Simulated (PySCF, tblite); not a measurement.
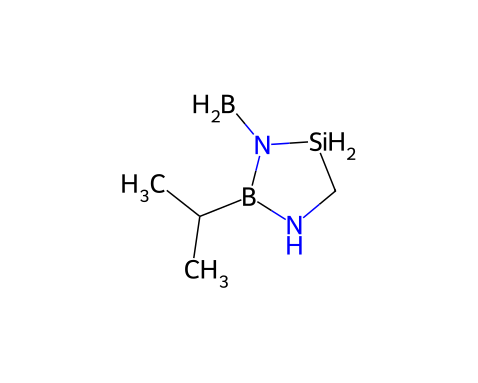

A structural formula.

Write the SMILES.

Answer. BN1[SiH2]CNB1C(C)C

Give the formula, hydrogens included.

Answer. C4H14B2N2Si.

An optimisation with GFN2-xTB gave a structure of which point group?

Answer. C1. Other conformers may differ.

More results for the same structure follow; atom numbers are the same in all pictures, views and colours differ. The computed structure is the end point of a GFN2-xTB optimisation. A GFN2-xTB frequency run at this geometry shows a minimum.

## Ring current

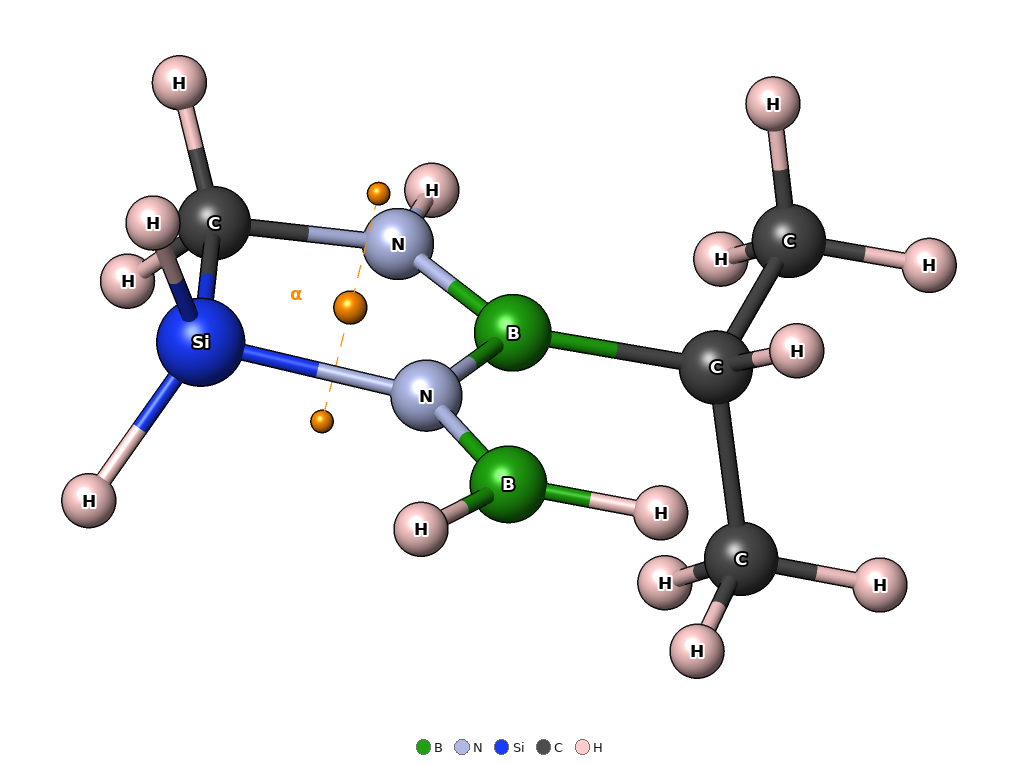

The small points mark where nucleus-independent chemical shifts (NICS) were computed: at the centre of each lettered ring and 1 Å above and below it. A GFN2-xTB frequency run at this geometry shows a minimum. Method: GIAO PBE0/pcSseg-1 NMR shielding, non-relativistic, gas phase (PySCF 2.14.0).

Give NICS(0), NICS(1) and the out-of-plane component NICS(1)zz for each ring (means of the two sides).

```csv
ring,members,NICS(0),NICS(1),NICS(1)zz
α,CBN2Si,−3.0,−2.2,−1.0
```

Values in ppm.

What do the values say about the ring currents?

Answer. Ring α: weak, as in a non-aromatic ring. NICS is one index among several.

## Electronic properties

A GFN2-xTB frequency run at this geometry shows a minimum. Method: PBE0/pcSseg-1, gas phase (PySCF 2.14.0).

Predict the main results.

- dipole moment: 2.62 D
- HOMO energy (Kohn–Sham orbital): −7.24 eV
- LUMO energy (Kohn–Sham orbital): −0.35 eV
- HOMO–LUMO gap: 6.89 eV

## NMR shielding

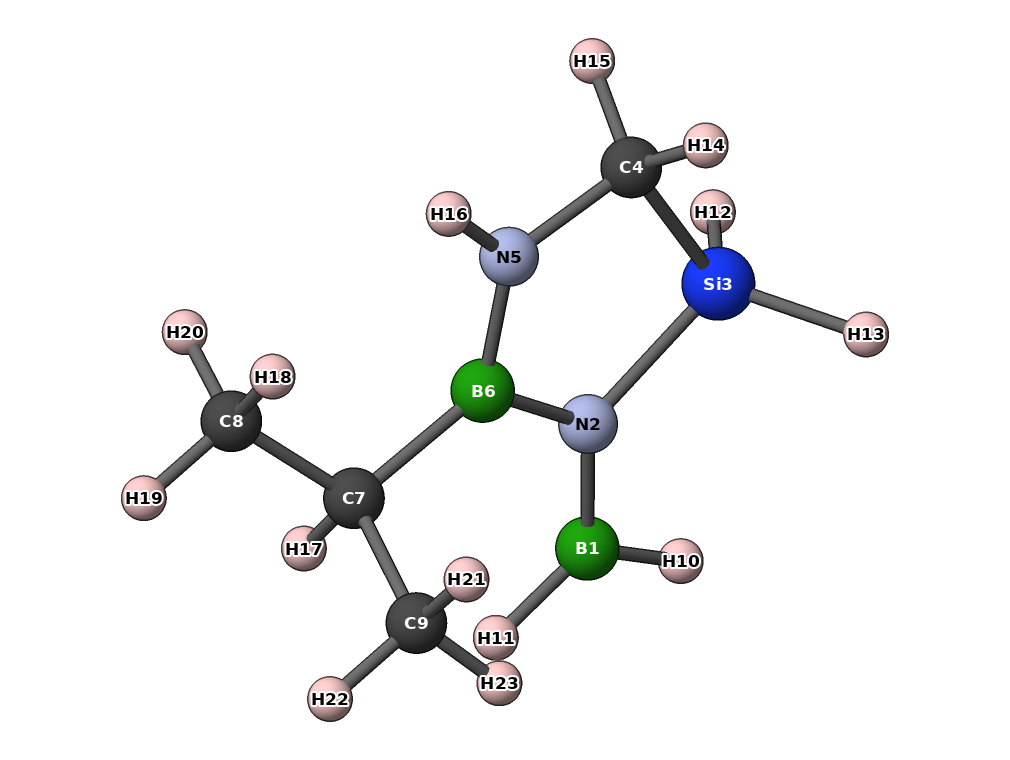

The questions are on isotropic NMR shieldings of the N atoms. A GFN2-xTB frequency run at this geometry shows a minimum. Properties computed with GIAO PBE0/pcSseg-1 NMR shielding, non-relativistic, gas phase (PySCF 2.14.0).

Give the isotropic NMR shieldings of the N atoms atom by atom.

```csv
atom,σ (ppm)
N2,113.4
N5,167.6
```

The geometry is semi-empirical. Around B, Si such bond lengths and angles can be off by a tenth of an ångström or more and by several degrees, and values that hang on the shape move with them.

Wall-clock with 23 atoms in the input: PBE0/pcSseg-1 NMR shielding in PySCF, 83 s, on one thread of Arm Neoverse N1. The hosts were shared with other jobs.
